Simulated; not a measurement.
A series of calculations on CH₃BF₂OS

**1. Relaxation**

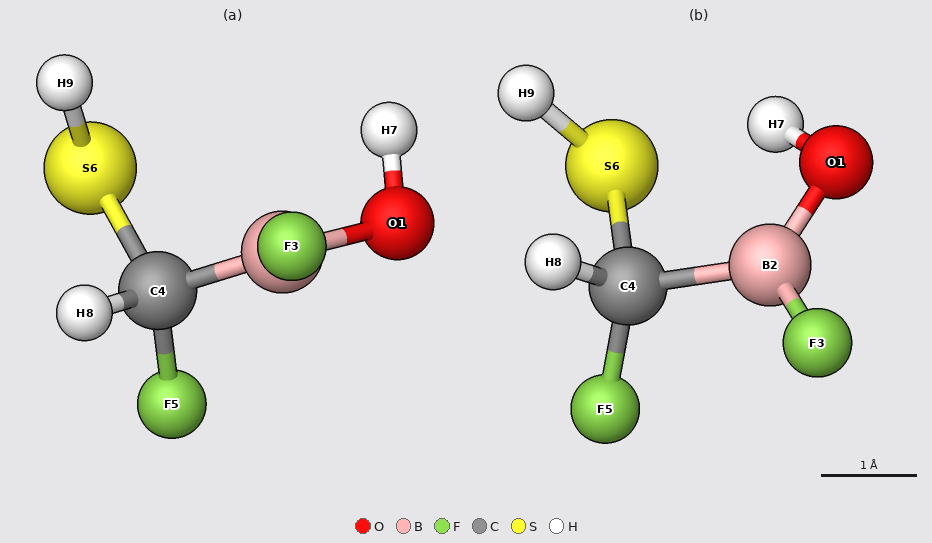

The structure of CH₃BF₂OS before (left) and after (right) a relaxation, at one scale.

Style: ball-and-stick. Shown at a tilt.

The run was meant to prepare an end point of a later path (torsion) calculation, from a guessed geometry; whether the relaxed structure still is that end point isn't judged here.

Method: RKS PBE0/STO-3G. Set-up: no spin polarisation; force threshold 0.015 eV/Å; at most 40 steps.

Q: What changed between the two?

A: The largest move after the best rigid fit is that of F3, 1.26 Å. Largest moves by element: F 1.26 Å, O 0.85 Å, H 0.84 Å, S 0.61 Å, B 0.29 Å, C 0.15 Å. Among the contacts that change: S6–H7 3.250 → 1.979 Å, O1–B2 1.484 → 1.355 Å, B2–C4 1.529 → 1.641 Å, B2–F3 1.432 → 1.321 Å. Bond angles that change, for instance: B2–C4–S6 113.9° → 106.1°, O1–B2–C4 121.1° → 116.9°, F5–C4–H8 105.4° → 108.5°. Among other motions, groups turn about O1–B2 by about 90°, B2–C4 by about 70°, C4–S6 by about 45°. The energy falls by 1.841 eV in 20 accepted moves (21 points after the start). Largest force component: 5.1 eV/Å at the start, 0.0056 eV/Å at the end. The line search rejected the trial step at point 17 of the run, counted from 0.

Limits of the set-up: STO-3G is a minimal basis, so the numbers are rough.

**2. Relaxation**

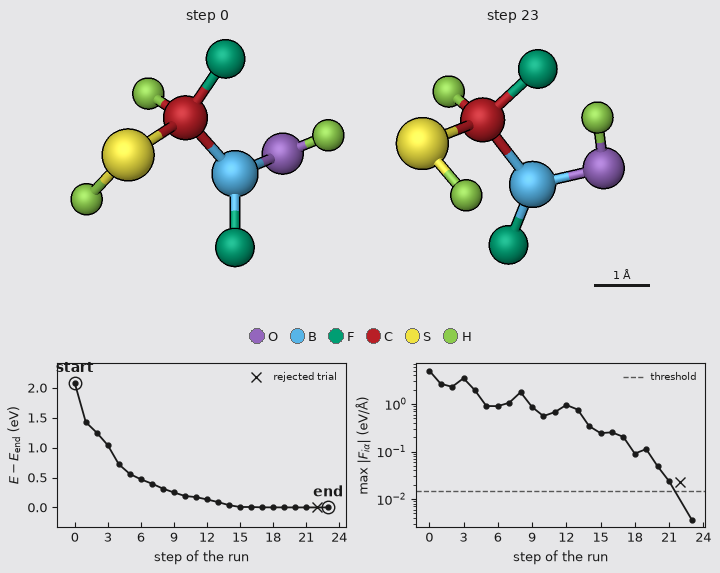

First and last geometry of a relaxation of CH3BF2OS, with the history of the run. Style: ball-and-stick. Shown from a free direction.

The run was meant to prepare an end point of a later path (torsion) calculation, from a guessed geometry; whether the relaxed structure still is that end point isn't judged here.

Computed with RKS PBE0/STO-3G.

Input file:
```yaml
crystal:
  periodic: [false, false, false]
  atoms:
    - { symbol: O, position_ang: [1.76, -0.2976, -0.8101] }
    - { symbol: B, position_ang: [0.5327, -0.7407, -0.1029] }
    - { symbol: F, position_ang: [0.6113, -1.903, 0.7297] }
    - { symbol: C, position_ang: [-0.7941, -0.0031, -0.2838] }
    - { symbol: F, position_ang: [-0.68467, 1.35566, 0.09787] }
    - { symbol: S, position_ang: [-2.18817, -0.76489, 0.60503] }
    - { symbol: H, position_ang: [2.1624, 0.3967, -0.1997] }
    - { symbol: H, position_ang: [-1.06976, 0.01406, -1.37995] }
    - { symbol: H, position_ang: [-2.17584, -1.96117, -0.21517] }
basis:
  gaussian: { orbitals: STO-3G }
hamiltonian:
  xc: pbe0
relax:
  f_tol: 0.015
  max_steps: 40
```

Command:
```bash
dft run input.yaml --threads 1 --pin off --max-ram 2048MiB --backend cpu --events-out ev --progress --plain --runs-dir out
```

Question: What do the curves and the structures tell?

Answer: It converged. The atom that moves furthest after the best rigid fit is H9 (1.78 Å). By element the largest moves are H 1.78 Å, F 1.42 Å, O 1.04 Å, S 0.42 Å, B 0.40 Å, C 0.39 Å. Among the contacts that change: O1–B2 1.484 → 1.355 Å, B2–F3 1.432 → 1.318 Å, B2–C4 1.529 → 1.628 Å, S6–H9 1.451 → 1.357 Å. Bond angles that change, for instance: O1–B2–C4 121.1° → 110.3°, B2–C4–F5 111.4° → 100.8°, B2–O1–H7 104.3° → 97.9°. Among other motions, groups turn about C4–S6 by about 105°, O1–B2 by about 85°, B2–C4 by about 60°. After 22 accepted moves (23 points after the start) the energy has fallen by 2.079 eV. The largest force component goes from 5 to 0.0037 eV/Å. The line search rejected the trial step at point 22 of the run, counted from 0.

Limits of the set-up: STO-3G is a minimal basis, so the numbers are rough.

**3. Path**

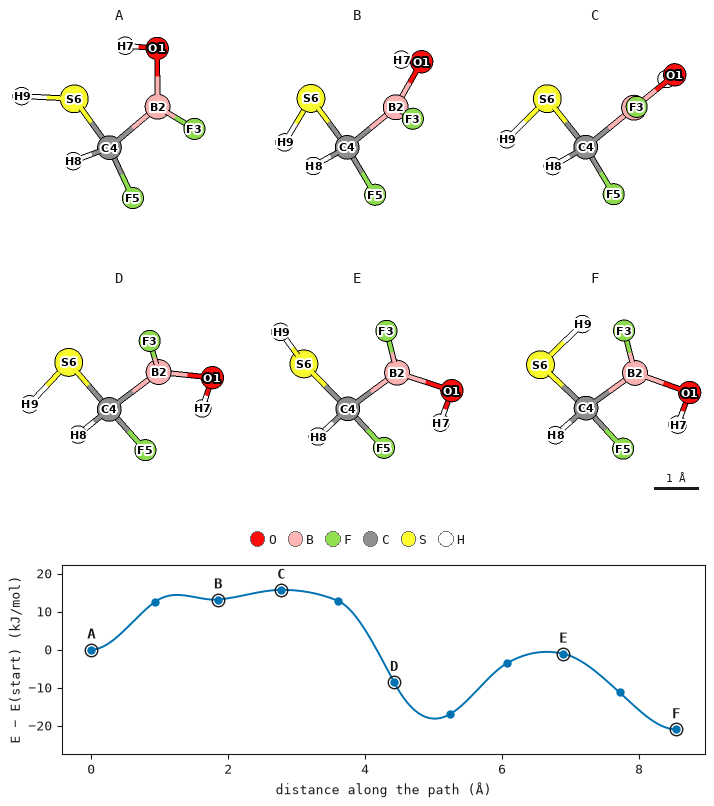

NEB run on CH3BF2OS. Images are numbered from 0 (start) to 10 (end). Frames A to F are images 0, 2, 3, 5, 8, 10. The picture is a ball-and-stick view, seen at a tilt.

These are results of RKS PBE0/STO-3G, not measurements. Settings: 9 movable images; climbing image; force threshold 0.05 eV/Å; iteration limit 60; starting path through a guess of the saddle point.

**Read off the barrier and say what moves.**

The energy climbs by 15.7 kJ/mol to image 3 and then falls by 36.7 kJ/mol, so the end point sits at −21.0 kJ/mol. The profile has 2 maxima (images 3, 8) with a dip at image 6 (−16.9 kJ/mol), so the process runs in steps. The path has more than one stage, and so few images may leave a stage unresolved. No bond forms or breaks between the ends. Among the angles between lasting bonds that change up to the highest image: B2–O1–H7 102.0° → 107.9°, O1–B2–C4 116.9° → 121.4°. The band converged in 21 iterations. The largest component of the band force went from 50 to 0.044 eV/Å. The climbing image converged on the top of the path. Its vibrational analysis gives one imaginary mode (50i cm⁻¹), as a transition state must have.

Limits of the set-up: STO-3G is a minimal basis, so the numbers are rough.

Wall times: PBE0/STO-3G vibrational analysis, 87 s; PBE0/STO-3G relaxation (2 runs, 9 atoms), 89 to 91 s each; PBE0/STO-3G path search (9 atoms), 8.2 min. They ran on one thread of Intel Xeon at 2.7 GHz. The times give a sense of scale, and aren't a controlled comparison. The hosts were shared, so the times are rough. The program was a development build.
